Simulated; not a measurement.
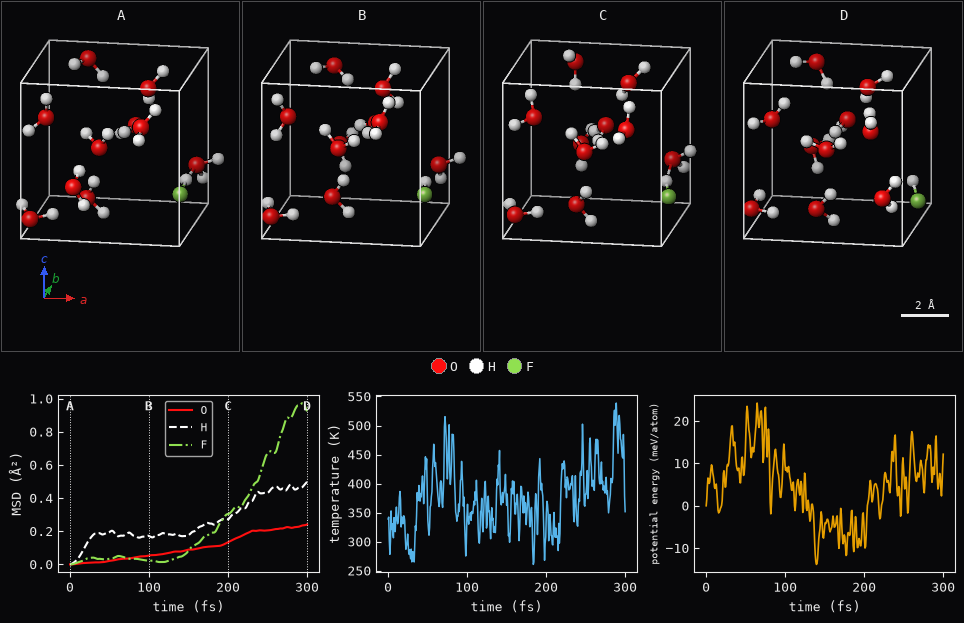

First-principles dynamics of a periodic cell with 10 H2O + 1 HF at 0.995 g/cm³, 300 fs long. It starts from the last geometry of an earlier run, with fresh velocities. Frames (A at 0 fs, B at 100 fs, C at 200 fs, D at 300 fs) and the history of the run. The picture is a ball-and-stick view of the simulation cell, seen slightly off an axis. Atoms that leave the cell re-enter on the other side.

Method: DFT PBE, scalar-relativistic, plane waves, PAW. Settings: plane-wave cutoff 420 eV; k-point mesh 1 × 1 × 1; Fermi-Dirac smearing 0.02 eV; low-accuracy preset; Langevin thermostat (NVT); set temperature 350 K; time step 0.75 fs; friction 0.05 per fs.

Describe the run.

Answer. Root-mean-square distances from the starting positions over the second half, with the common drift of all atoms taken out: F 0.70 Å, H 0.60 Å, O 0.41 Å. The heavy atoms stay within a fraction of a molecule's size of their starting places; so short a run doesn't tell a liquid from a solid. Over the second half the temperature averages 385 K (spread ±56 K). The potential energy still changes at the end, so equilibrium isn't shown. The potential energy in the second half lies on average 2.2 meV per atom above the first frame.

Limits of the set-up: the program's low-accuracy preset was used; the periodic images lie only 6.9 Å apart, so the values are limited by the cell's size.

The run took 13 min on 1 thread of Arm Neoverse V1 (shared host), peak memory 0.38 GiB.
